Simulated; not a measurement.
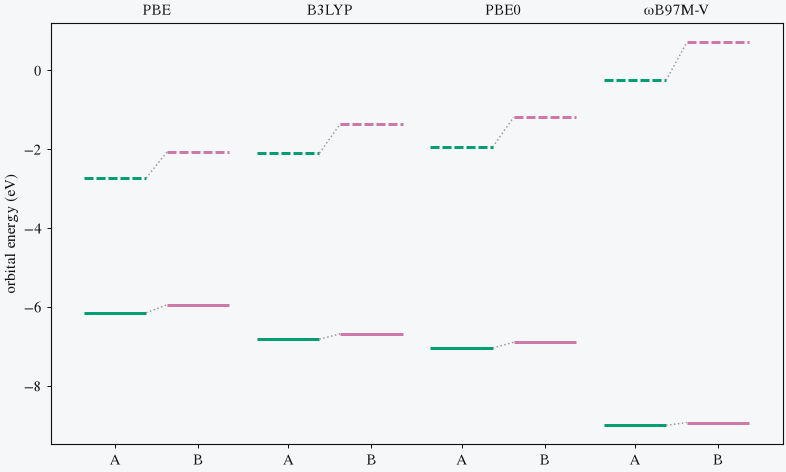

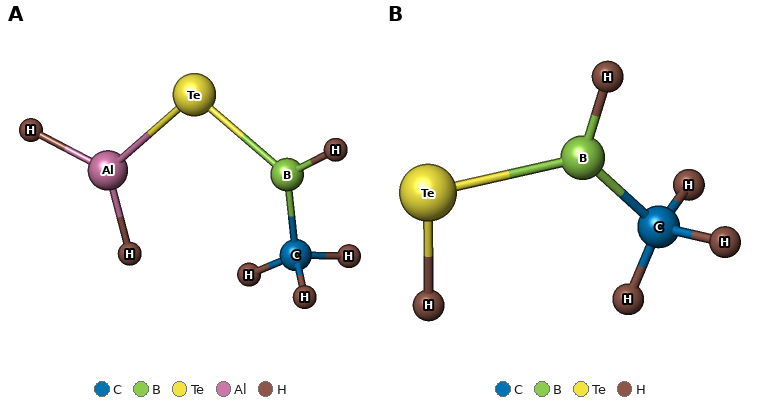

One change: A, CH₆AlBTe (SMILES CB[Te][AlH2]), becomes B, CH₅BTe (SMILES CB[TeH]). AlH₂ on Te is replaced by H. HOMO (solid) and LUMO (dashed) computed in def2-TZVPP at PBE0-D4/def2-TZVP geometries, both minima by their frequencies, gas phase. Empty levels above zero depend strongly on the basis.

> What does the change do to HOMO and LUMO?

PBE: the HOMO rises by 0.20 eV, the LUMO rises by 0.66 eV, and the separation goes from 3.41 to 3.87 eV. B3LYP: the HOMO rises by 0.14 eV, the LUMO rises by 0.74 eV, and the separation goes from 4.72 to 5.32 eV. PBE0: the HOMO rises by 0.15 eV, the LUMO rises by 0.75 eV, and the separation goes from 5.10 to 5.70 eV. ωB97M-V: the HOMO rises by 0.07 eV, the LUMO rises by 0.97 eV, and the separation goes from 8.74 to 9.64 eV.

> Do the functionals agree on the effect?

They agree on the direction for both levels; the HOMO shift lies between 0.07 and 0.20 eV and the LUMO shift between 0.66 and 0.97 eV, while the separations themselves differ by up to 5.8 eV between functionals.

Known limits of this run: core potentials past krypton; spin-orbit coupling is left out, and with Te it can shift these values; one conformer of each flexible molecule.
